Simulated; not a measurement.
# Phonon sideband

A model of a colour centre with displaced harmonic modes; the modes are chosen for illustration and stand for no material. The left panel shows four vibrations and how strongly an electronic transition excites each, the right one the spectrum that follows at 4 K. The transition without any vibration lies at 5.091 eV (dashed).

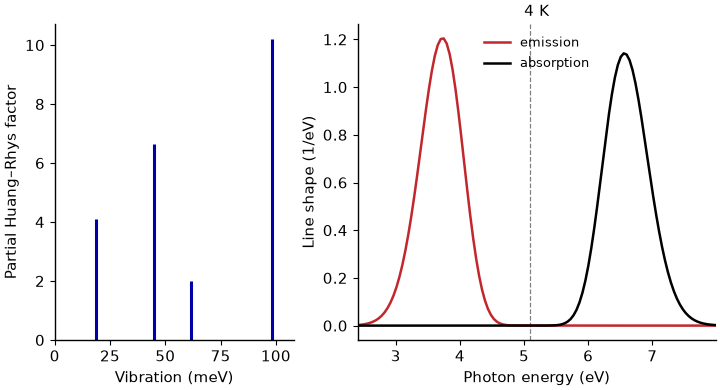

The Huang–Rhys factors add up to 22.95, the mean number of quanta that the transition leaves behind at low temperature. The mode at 98.2 meV carries the largest part of the relaxation energy, which is 1.50 eV in all. At absolute zero the zero-phonon line has a share exp(−22.95) = 1.1 × 10⁻¹⁰ of the line shape, before the factor of the photon energy that emission and absorption add, so the spectrum is all sideband. Emission peaks at 3.748 eV and absorption at 6.554 eV, on either side of the zero-phonon line.

Values given without a source come from calculations.

Measured cost: 1.1 s on 1 thread of Intel Xeon 6975P-C (Granite Rapids), shared host (sum-sidebands (post-processing)).
